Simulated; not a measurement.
Molecular dynamics, with input and output: Nb16N (part 1 of 2)

- system: Nb16N (defect cell, 17 atoms in the cell)
- method: DFT PBE, scalar-relativistic, plane waves, PAW, no spin polarisation

It belongs to a series of runs on one base structure; here: dynamics from the start. Figures and captions count atoms from 1; the log counts them from 0 in places.

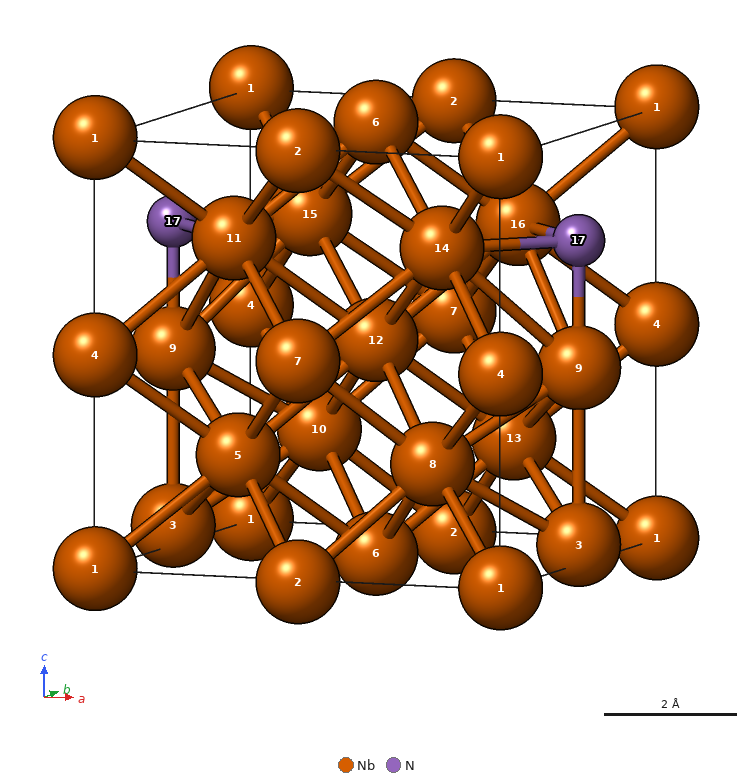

**Figure 1.** The starting structure (ball-and-stick view of the cell of the calculation, seen slightly off an axis; atoms are numbered from 1 in the order of the input). An atom can appear more than once, as a periodic image.

**The input**
```yaml
crystal:
  lattice:
    - [6.6, 0.0, 0.0]
    - [0.0, 6.6, 0.0]
    - [0.0, 0.0, 6.6]
  atoms:
    - { symbol: Nb, position: [-0.00042476, 0.0073458, 0.0028134] }
    - { symbol: Nb, position: [0.49958648, 0.00731214, -0.00545076] }
    - { symbol: Nb, position: [-0.00042041, 0.50724689, 0.04558972] }
    - { symbol: Nb, position: [-0.00041722, 0.00728741, 0.49855219] }
    - { symbol: Nb, position: [0.25979791, 0.24710482, 0.25067526] }
    - { symbol: Nb, position: [0.49959525, 0.50729699, 0.00279168] }
    - { symbol: Nb, position: [0.49957761, 0.0072995, 0.50678441] }
    - { symbol: Nb, position: [0.73937349, 0.24707166, 0.25067843] }
    - { symbol: Nb, position: [-0.00041241, 0.50727167, 0.45577781] }
    - { symbol: Nb, position: [0.25975286, 0.76747375, 0.25068126] }
    - { symbol: Nb, position: [0.24292424, 0.26400368, 0.7506384] }
    - { symbol: Nb, position: [0.49958047, 0.50728625, 0.49853993] }
    - { symbol: Nb, position: [0.73941759, 0.76749394, 0.25067813] }
    - { symbol: Nb, position: [0.75624151, 0.26398093, 0.75062688] }
    - { symbol: Nb, position: [0.2428907, 0.75066692, 0.75072441] }
    - { symbol: Nb, position: [0.75625379, 0.75064393, 0.75070903] }
    - { symbol: "N", position: [-0.0004029, 0.50745381, 0.75068901] }
basis:
  ecutwfc: 420.0
kpoints:
  mp_grid: { grid: [2, 2, 2] }
hamiltonian:
  xc: pbe
scf:
  occupations: { method: fermi_dirac, width: 0.1 }
  lower_state_search: "off"
md:
  timestep: 1
  n_steps: 240
  ensemble: nvt_langevin
  temperature: 600.0
  initial_velocities: maxwell_boltzmann
  seed: 62140
  friction: 0.02
```

Launched with:
```bash
dft run input.yaml --threads 2 --pin off --max-ram 5120MiB --backend cpu --events-out ev --progress --plain --runs-dir out
```

**What the program printed**
```
Warning: md: disabling space-group detection — thermal motion breaks the input geometry's symmetry, so no spatial operation reduces the k-mesh or symmetrises the density; time reversal is kept, so that k and −k are solved as one point where they differ and the mesh holds both, and exact exchange and, on two spinor components, a DFT+U term hold to it where the run has them: on two components no moment then forms, and a state that bears one, which a typed moment (crystal.atoms[].spin; refused beside efield: under a hybrid functional) reaches, can lie lower, under hf by electronvolts; crystal.symmetry.detect: false (a key that needs symmetry detection or time reversal refuses this as the deck is read) with time_reversal: false beside it drops time reversal too
Engine: dft, aarch64-unknown-linux-gnu
Pseudopotentials: kind: paw
Pseudopotential: Nb, paw, valence charge 13, recommended cutoff 420 eV (normal), Nb.paw
Pseudopotential: N, paw, valence charge 5, recommended cutoff 420 eV (normal), N.paw
Functional definition: PBE
  parameter kappa = 0.804
  parameter beta = 0.06672455060314922
  exchange = pbe_x(kappa = kappa, mu = beta*pi^2/3)
  correlation = pbe_c(beta = beta)
Crystal: 17 atoms, lattice volume = 287.496 Å³
Basis set: ecut = 420 eV, 5575 PW (Γ), exchange–correlation on 90×90×90 points (8 copies of the dense FFT grid, shifted against one another)
Bands: 128, of which v1, the nominal top of the filled ones, is band 107 counted from 1 (106 counted from 0)
Symmetry: 1 space group operations
k-points: 8
Non-local potential: Nb, projectors of the file, l = 0: 3, l = 1: 2, l = 2: 2, l = 3: 1
Non-local potential: N, projectors of the file, l = 0: 2, l = 1: 2, l = 2: 1
PAW form: soft (Blöchl's): semilocal exchange-correlation on the pseudo side does not see the compensation charge
PAW one-centre angular grid: Nb, 590 points (default); XC on 64 Gauss nodes
PAW one-centre angular grid: N, 110 points (default); XC on 64 Gauss nodes
Initial density: superposition of atomic densities (neutral atoms: chi_scale 0, normalization atom), corrected by the library's trained network
Initial wavefunctions: pseudopotential atomic-orbital guess
Functional: x = pbe(κ = 0.804, μ = 0.2195149727645171), c = pbe(β = 0.06672455060314922)
SCF iter   1: F=—  HF=-73223.276607 eV  |F-HF|=—  |Δ(HF+E_count)|=         —  Δρ=8.65e-3  dr2=2.33e-1  ethr=1.77e-3  ⟨swp⟩=5.9  Hψ=4190  notcnv=0  defer=6
preconditioner: auto → Kerker (q_TF=auto, 2.595 Å⁻¹)  [metal: Δε(μ)=0.029 eV  Ē_g=4.214 eV  σ=0.100 eV  W_gap=0.07  n_scr=80 (ndim 8)  ℏωp=20.2 eV  f_vac=0.000  D(μ)=14.16/eV (n_scr^D=122)]
SCF iter   2: F=—  HF=-73223.246168 eV  |F-HF|=—  |Δ(HF+E_count)|=   3.04e-2  Δρ=5.09e-3  dr2=7.27e-2  ethr=1.09e-4  ⟨swp⟩=1.1  Hψ=1191  notcnv=0  defer=2
SCF iter   3: F=—  HF=-73223.233185 eV  |F-HF|=—  |Δ(HF+E_count)|=   1.30e-2  Δρ=7.24e-4  dr2=1.80e-3  ethr=3.41e-5  ⟨swp⟩=2.0  Hψ=1312  notcnv=0  defer=2
SCF iter   4: F=—  HF=-73223.232955 eV  |F-HF|=—  |Δ(HF+E_count)|=   2.30e-4  Δρ=1.59e-4  dr2=4.97e-5  ethr=8.46e-7  ⟨swp⟩=2.0  Hψ=1367  notcnv=0  defer=2
SCF iter   5: F=—  HF=-73223.232990 eV  |F-HF|=—  |Δ(HF+E_count)|=   3.48e-5  Δρ=4.18e-5  dr2=6.66e-6  ethr=2.33e-8  ⟨swp⟩=2.0  Hψ=1376  notcnv=0  defer=2
SCF iter   6: F=—  HF=-73223.232721 eV  |F-HF|=—  |Δ(HF+E_count)|=   2.69e-4  Δρ=9.02e-6  dr2=2.87e-7  ethr=3.12e-9  ⟨swp⟩=2.0  Hψ=1379  notcnv=0  defer=4
SCF iter   7: F=—  HF=-73223.232721 eV  |F-HF|=—  |Δ(HF+E_count)|=   3.12e-8  Δρ=2.29e-6  dr2=2.09e-8  ethr=1.35e-10  ⟨swp⟩=2.0  Hψ=1370  notcnv=0  defer=4
SCF iter   8: F=-73223.232721 eV  HF=-73223.232721 eV  |F-HF|=1.16e-10  |Δ(HF+E_count)|=   1.85e-9  Δρ=4.01e-7  dr2=4.06e-10  ethr=7.98e-12  ⟨swp⟩=4.0  Hψ=2974  notcnv=0
SCF 1 converged in 8 iterations: F = -73223.232721 eV  dr2 = 4.06e-10
  greatest PAW one-centre occupation: 0.998 electrons in one spin orbital (limit 2), on the Nb atom at site 2 (counted from 0), in its partial waves of l = 0
md step     0: t =     0.00 fs  T =   564.7 K  F+E_penalty+E_count = -73223.23272130 eV  E_kin = 1.240896 eV  (8 SCF iters)
Initial density: handed on by an earlier stage of this run
Initial wavefunctions: those handed on with the density
iter 1 solved again at ethr=2.28e-6 eV; its pass at ethr=3.10e-3 eV (dr2=4.85e-3 eV) is discarded
SCF iter   1: F=—  HF=-73223.231955 eV  |F-HF|=—  |Δ(HF+E_count)|=         —  Δρ=7.76e-4  dr2=4.76e-3  ethr=2.28e-6  ⟨swp⟩=2.2  Hψ=4642  notcnv=0
preconditioner: auto → Kerker (q_TF=auto, 2.595 Å⁻¹)  [metal: Δε(μ)=0.029 eV  Ē_g=4.205 eV  σ=0.100 eV  W_gap=0.07  n_scr=80 (ndim 8)  ℏωp=20.2 eV  f_vac=0.000  D(μ)=14.77/eV (n_scr^D=146)]
SCF iter   2: F=—  HF=-73223.231638 eV  |F-HF|=—  |Δ(HF+E_count)|=   3.17e-4  Δρ=4.32e-4  dr2=1.31e-3  ethr=2.23e-6  ⟨swp⟩=1.0  Hψ=1024  notcnv=0
SCF iter   3: F=—  HF=-73223.231487 eV  |F-HF|=—  |Δ(HF+E_count)|=   1.51e-4  Δρ=6.79e-5  dr2=1.76e-5  ethr=6.16e-7  ⟨swp⟩=2.0  Hψ=1216  notcnv=0
SCF iter   4: F=—  HF=-73223.231272 eV  |F-HF|=—  |Δ(HF+E_count)|=   2.14e-4  Δρ=1.87e-5  dr2=8.81e-7  ethr=8.26e-9  ⟨swp⟩=2.0  Hψ=1768  notcnv=0
SCF iter   5: F=—  HF=-73223.231272 eV  |F-HF|=—  |Δ(HF+E_count)|=   1.39e-7  Δρ=4.70e-6  dr2=4.95e-8  ethr=4.13e-10  ⟨swp⟩=2.0  Hψ=1393  notcnv=0
SCF iter   6: F=-73223.231272 eV  HF=-73223.231272 eV  |F-HF|=1.08e-9  |Δ(HF+E_count)|=   2.76e-9  Δρ=9.22e-7  dr2=2.53e-9  ethr=7.98e-12  ⟨swp⟩=4.0  Hψ=3068  notcnv=0
SCF 2 converged in 6 iterations: F = -73223.231272 eV  dr2 = 2.53e-9
md step     1: t =     1.00 fs  T =   569.1 K  F+E_penalty+E_count = -73223.23127233 eV  E_kin = 1.250563 eV  (6 SCF iters)
[... from here on the SCF iterations and repeated set-up lines of each step are left out, up to the last step ...]
SCF 3 converged in 6 iterations: F = -73223.227012 eV  dr2 = 2.96e-9
md step     2: t =     2.00 fs  T =   539.3 K  F+E_penalty+E_count = -73223.22701203 eV  E_kin = 1.185081 eV  (6 SCF iters)
md step     3: t =     3.00 fs  T =   526.3 K  F+E_penalty+E_count = -73223.22024954 eV  E_kin = 1.156520 eV  (6 SCF iters)
md step     4: t =     4.00 fs  T =   502.9 K  F+E_penalty+E_count = -73223.21115005 eV  E_kin = 1.105069 eV  (6 SCF iters)
md step     5: t =     5.00 fs  T =   547.2 K  F+E_penalty+E_count = -73223.19950277 eV  E_kin = 1.202411 eV  (5 SCF iters)
md step     6: t =     6.00 fs  T =   600.0 K  F+E_penalty+E_count = -73223.18511811 eV  E_kin = 1.318541 eV  (4 SCF iters)
md step     7: t =     7.00 fs  T =   550.2 K  F+E_penalty+E_count = -73223.16919268 eV  E_kin = 1.208920 eV  (5 SCF iters)
md step     8: t =     8.00 fs  T =   660.5 K  F+E_penalty+E_count = -73223.15100404 eV  E_kin = 1.451408 eV  (4 SCF iters)
md step     9: t =     9.00 fs  T =   701.6 K  F+E_penalty+E_count = -73223.12917430 eV  E_kin = 1.541730 eV  (4 SCF iters)
md step    10: t =    10.00 fs  T =   673.7 K  F+E_penalty+E_count = -73223.10464966 eV  E_kin = 1.480422 eV  (6 SCF iters)
md step    11: t =    11.00 fs  T =   694.7 K  F+E_penalty+E_count = -73223.07690340 eV  E_kin = 1.526480 eV  (4 SCF iters)
md step    12: t =    12.00 fs  T =   633.8 K  F+E_penalty+E_count = -73223.04649343 eV  E_kin = 1.392728 eV  (5 SCF iters)
md step    13: t =    13.00 fs  T =   711.0 K  F+E_penalty+E_count = -73223.01275999 eV  E_kin = 1.562304 eV  (4 SCF iters)
md step    14: t =    14.00 fs  T =   711.8 K  F+E_penalty+E_count = -73222.97432197 eV  E_kin = 1.564051 eV  (4 SCF iters)
md step    15: t =    15.00 fs  T =   652.0 K  F+E_penalty+E_count = -73222.93294339 eV  E_kin = 1.432780 eV  (4 SCF iters)
md step    16: t =    16.00 fs  T =   611.9 K  F+E_penalty+E_count = -73222.88950051 eV  E_kin = 1.344608 eV  (4 SCF iters)
md step    17: t =    17.00 fs  T =   593.8 K  F+E_penalty+E_count = -73222.84446879 eV  E_kin = 1.304804 eV  (4 SCF iters)
md step    18: t =    18.00 fs  T =   606.1 K  F+E_penalty+E_count = -73222.79690606 eV  E_kin = 1.331816 eV  (4 SCF iters)
md step    19: t =    19.00 fs  T =   572.6 K  F+E_penalty+E_count = -73222.74671531 eV  E_kin = 1.258292 eV  (4 SCF iters)
md step    20: t =    20.00 fs  T =   508.8 K  F+E_penalty+E_count = -73222.69876531 eV  E_kin = 1.118092 eV  (6 SCF iters)
md step    21: t =    21.00 fs  T =   504.7 K  F+E_penalty+E_count = -73222.65292578 eV  E_kin = 1.109121 eV  (5 SCF iters)
md step    22: t =    22.00 fs  T =   484.7 K  F+E_penalty+E_count = -73222.60745503 eV  E_kin = 1.065034 eV  (4 SCF iters)
md step    23: t =    23.00 fs  T =   514.3 K  F+E_penalty+E_count = -73222.56411848 eV  E_kin = 1.130208 eV  (5 SCF iters)
md step    24: t =    24.00 fs  T =   505.1 K  F+E_penalty+E_count = -73222.52257042 eV  E_kin = 1.109811 eV  (4 SCF iters)
md step    25: t =    25.00 fs  T =   514.2 K  F+E_penalty+E_count = -73222.48009545 eV  E_kin = 1.129908 eV  (4 SCF iters)
md step    26: t =    26.00 fs  T =   493.4 K  F+E_penalty+E_count = -73222.43706168 eV  E_kin = 1.084221 eV  (5 SCF iters)
md step    27: t =    27.00 fs  T =   502.4 K  F+E_penalty+E_count = -73222.39508133 eV  E_kin = 1.104062 eV  (4 SCF iters)
md step    28: t =    28.00 fs  T =   522.8 K  F+E_penalty+E_count = -73222.35534182 eV  E_kin = 1.148793 eV  (5 SCF iters)
md step    29: t =    29.00 fs  T =   483.0 K  F+E_penalty+E_count = -73222.31857427 eV  E_kin = 1.061281 eV  (4 SCF iters)
md step    30: t =    30.00 fs  T =   481.9 K  F+E_penalty+E_count = -73222.28157521 eV  E_kin = 1.058832 eV  (6 SCF iters)
md step    31: t =    31.00 fs  T =   490.8 K  F+E_penalty+E_count = -73222.24261138 eV  E_kin = 1.078404 eV  (5 SCF iters)
md step    32: t =    32.00 fs  T =   437.3 K  F+E_penalty+E_count = -73222.20369688 eV  E_kin = 0.960888 eV  (5 SCF iters)
md step    33: t =    33.00 fs  T =   432.9 K  F+E_penalty+E_count = -73222.16754237 eV  E_kin = 0.951273 eV  (5 SCF iters)
md step    34: t =    34.00 fs  T =   406.7 K  F+E_penalty+E_count = -73222.13456549 eV  E_kin = 0.893689 eV  (4 SCF iters)
md step    35: t =    35.00 fs  T =   395.2 K  F+E_penalty+E_count = -73222.10539125 eV  E_kin = 0.868398 eV  (4 SCF iters)
md step    36: t =    36.00 fs  T =   426.1 K  F+E_penalty+E_count = -73222.07728543 eV  E_kin = 0.936401 eV  (5 SCF iters)
md step    37: t =    37.00 fs  T =   426.3 K  F+E_penalty+E_count = -73222.04951968 eV  E_kin = 0.936791 eV  (5 SCF iters)
md step    38: t =    38.00 fs  T =   416.6 K  F+E_penalty+E_count = -73222.02256554 eV  E_kin = 0.915533 eV  (4 SCF iters)
md step    39: t =    39.00 fs  T =   370.7 K  F+E_penalty+E_count = -73221.99660043 eV  E_kin = 0.814568 eV  (4 SCF iters)
md step    40: t =    40.00 fs  T =   396.0 K  F+E_penalty+E_count = -73221.97473389 eV  E_kin = 0.870109 eV  (6 SCF iters)
md step    41: t =    41.00 fs  T =   427.7 K  F+E_penalty+E_count = -73221.95670614 eV  E_kin = 0.939893 eV  (5 SCF iters)
md step    42: t =    42.00 fs  T =   396.1 K  F+E_penalty+E_count = -73221.94143910 eV  E_kin = 0.870418 eV  (4 SCF iters)
md step    43: t =    43.00 fs  T =   427.1 K  F+E_penalty+E_count = -73221.92859317 eV  E_kin = 0.938619 eV  (4 SCF iters)
md step    44: t =    44.00 fs  T =   417.7 K  F+E_penalty+E_count = -73221.91805885 eV  E_kin = 0.917910 eV  (5 SCF iters)
md step    45: t =    45.00 fs  T =   433.5 K  F+E_penalty+E_count = -73221.90812639 eV  E_kin = 0.952633 eV  (4 SCF iters)
md step    46: t =    46.00 fs  T =   399.9 K  F+E_penalty+E_count = -73221.89879939 eV  E_kin = 0.878782 eV  (4 SCF iters)
md step    47: t =    47.00 fs  T =   421.1 K  F+E_penalty+E_count = -73221.89171282 eV  E_kin = 0.925233 eV  (5 SCF iters)
md step    48: t =    48.00 fs  T =   444.1 K  F+E_penalty+E_count = -73221.88806079 eV  E_kin = 0.975921 eV  (4 SCF iters)
md step    49: t =    49.00 fs  T =   436.3 K  F+E_penalty+E_count = -73221.88779650 eV  E_kin = 0.958638 eV  (4 SCF iters)
md step    50: t =    50.00 fs  T =   463.5 K  F+E_penalty+E_count = -73221.89149909 eV  E_kin = 1.018465 eV  (6 SCF iters)
md step    51: t =    51.00 fs  T =   437.9 K  F+E_penalty+E_count = -73221.90141370 eV  E_kin = 0.962177 eV  (5 SCF iters)
md step    52: t =    52.00 fs  T =   441.4 K  F+E_penalty+E_count = -73221.91284291 eV  E_kin = 0.969992 eV  (4 SCF iters)
md step    53: t =    53.00 fs  T =   470.7 K  F+E_penalty+E_count = -73221.92350135 eV  E_kin = 1.034233 eV  (4 SCF iters)
md step    54: t =    54.00 fs  T =   477.7 K  F+E_penalty+E_count = -73221.93401369 eV  E_kin = 1.049770 eV  (5 SCF iters)
md step    55: t =    55.00 fs  T =   549.7 K  F+E_penalty+E_count = -73221.94537855 eV  E_kin = 1.207917 eV  (4 SCF iters)
md step    56: t =    56.00 fs  T =   592.2 K  F+E_penalty+E_count = -73221.95718115 eV  E_kin = 1.301288 eV  (5 SCF iters)
md step    57: t =    57.00 fs  T =   563.1 K  F+E_penalty+E_count = -73221.96788370 eV  E_kin = 1.237459 eV  (4 SCF iters)
md step    58: t =    58.00 fs  T =   555.1 K  F+E_penalty+E_count = -73221.97415725 eV  E_kin = 1.219747 eV  (4 SCF iters)
md step    59: t =    59.00 fs  T =   603.4 K  F+E_penalty+E_count = -73221.97602235 eV  E_kin = 1.325876 eV  (5 SCF iters)
md step    60: t =    60.00 fs  T =   701.5 K  F+E_penalty+E_count = -73221.97465083 eV  E_kin = 1.541399 eV  (6 SCF iters)
md step    61: t =    61.00 fs  T =   748.4 K  F+E_penalty+E_count = -73221.96806463 eV  E_kin = 1.644501 eV  (5 SCF iters)
md step    62: t =    62.00 fs  T =   752.2 K  F+E_penalty+E_count = -73221.95724385 eV  E_kin = 1.652925 eV  (5 SCF iters)
md step    63: t =    63.00 fs  T =   722.6 K  F+E_penalty+E_count = -73221.94138805 eV  E_kin = 1.587902 eV  (4 SCF iters)
md step    64: t =    64.00 fs  T =   743.1 K  F+E_penalty+E_count = -73221.92393703 eV  E_kin = 1.632946 eV  (5 SCF iters)
md step    65: t =    65.00 fs  T =   732.4 K  F+E_penalty+E_count = -73221.90853500 eV  E_kin = 1.609410 eV  (4 SCF iters)
md step    66: t =    66.00 fs  T =   746.5 K  F+E_penalty+E_count = -73221.89835494 eV  E_kin = 1.640463 eV  (4 SCF iters)
md step    67: t =    67.00 fs  T =   782.7 K  F+E_penalty+E_count = -73221.89871554 eV  E_kin = 1.719907 eV  (4 SCF iters)
md step    68: t =    68.00 fs  T =   794.4 K  F+E_penalty+E_count = -73221.90598868 eV  E_kin = 1.745733 eV  (4 SCF iters)
md step    69: t =    69.00 fs  T =   755.5 K  F+E_penalty+E_count = -73221.91428881 eV  E_kin = 1.660065 eV  (4 SCF iters)
md step    70: t =    70.00 fs  T =   809.6 K  F+E_penalty+E_count = -73221.92299647 eV  E_kin = 1.779044 eV  (6 SCF iters)
md step    71: t =    71.00 fs  T =   773.5 K  F+E_penalty+E_count = -73221.93404987 eV  E_kin = 1.699700 eV  (4 SCF iters)
md step    72: t =    72.00 fs  T =   742.5 K  F+E_penalty+E_count = -73221.94724503 eV  E_kin = 1.631552 eV  (5 SCF iters)
md step    73: t =    73.00 fs  T =   765.7 K  F+E_penalty+E_count = -73221.95868535 eV  E_kin = 1.682641 eV  (4 SCF iters)
md step    74: t =    74.00 fs  T =   770.1 K  F+E_penalty+E_count = -73221.96486107 eV  E_kin = 1.692191 eV  (5 SCF iters)
md step    75: t =    75.00 fs  T =   708.8 K  F+E_penalty+E_count = -73221.96159613 eV  E_kin = 1.557634 eV  (4 SCF iters)
md step    76: t =    76.00 fs  T =   696.4 K  F+E_penalty+E_count = -73221.94969519 eV  E_kin = 1.530275 eV  (4 SCF iters)
md step    77: t =    77.00 fs  T =   708.0 K  F+E_penalty+E_count = -73221.92906272 eV  E_kin = 1.555808 eV  (4 SCF iters)
md step    78: t =    78.00 fs  T =   723.3 K  F+E_penalty+E_count = -73221.89850776 eV  E_kin = 1.589399 eV  (4 SCF iters)
md step    79: t =    79.00 fs  T =   699.1 K  F+E_penalty+E_count = -73221.86228616 eV  E_kin = 1.536148 eV  (4 SCF iters)
md step    80: t =    80.00 fs  T =   687.5 K  F+E_penalty+E_count = -73221.82304764 eV  E_kin = 1.510747 eV  (6 SCF iters)
md step    81: t =    81.00 fs  T =   657.3 K  F+E_penalty+E_count = -73221.77989282 eV  E_kin = 1.444387 eV  (5 SCF iters)
md step    82: t =    82.00 fs  T =   672.8 K  F+E_penalty+E_count = -73221.73740599 eV  E_kin = 1.478361 eV  (4 SCF iters)
md step    83: t =    83.00 fs  T =   628.0 K  F+E_penalty+E_count = -73221.69988106 eV  E_kin = 1.380046 eV  (4 SCF iters)
md step    84: t =    84.00 fs  T =   653.6 K  F+E_penalty+E_count = -73221.67132382 eV  E_kin = 1.436293 eV  (5 SCF iters)
md step    85: t =    85.00 fs  T =   649.4 K  F+E_penalty+E_count = -73221.64766354 eV  E_kin = 1.427112 eV  (4 SCF iters)
md step    86: t =    86.00 fs  T =   640.3 K  F+E_penalty+E_count = -73221.62542365 eV  E_kin = 1.407012 eV  (4 SCF iters)
md step    87: t =    87.00 fs  T =   636.8 K  F+E_penalty+E_count = -73221.61384895 eV  E_kin = 1.399217 eV  (5 SCF iters)
md step    88: t =    88.00 fs  T =   666.5 K  F+E_penalty+E_count = -73221.61125848 eV  E_kin = 1.464659 eV  (4 SCF iters)
md step    89: t =    89.00 fs  T =   685.5 K  F+E_penalty+E_count = -73221.61575751 eV  E_kin = 1.506267 eV  (4 SCF iters)
md step    90: t =    90.00 fs  T =   705.1 K  F+E_penalty+E_count = -73221.62556814 eV  E_kin = 1.549422 eV  (6 SCF iters)
md step    91: t =    91.00 fs  T =   712.5 K  F+E_penalty+E_count = -73221.63277588 eV  E_kin = 1.565660 eV  (4 SCF iters)
md step    92: t =    92.00 fs  T =   705.6 K  F+E_penalty+E_count = -73221.63893844 eV  E_kin = 1.550519 eV  (4 SCF iters)
md step    93: t =    93.00 fs  T =   720.8 K  F+E_penalty+E_count = -73221.64175807 eV  E_kin = 1.583860 eV  (4 SCF iters)
md step    94: t =    94.00 fs  T =   734.3 K  F+E_penalty+E_count = -73221.63506313 eV  E_kin = 1.613536 eV  (5 SCF iters)
```

The PBE dynamics run behind this (17 atoms in its input) took 24 min of wall time on 2 threads of Arm Neoverse V1, with a peak memory of 0.99 GiB. The host was shared with other jobs. The program was a development build.
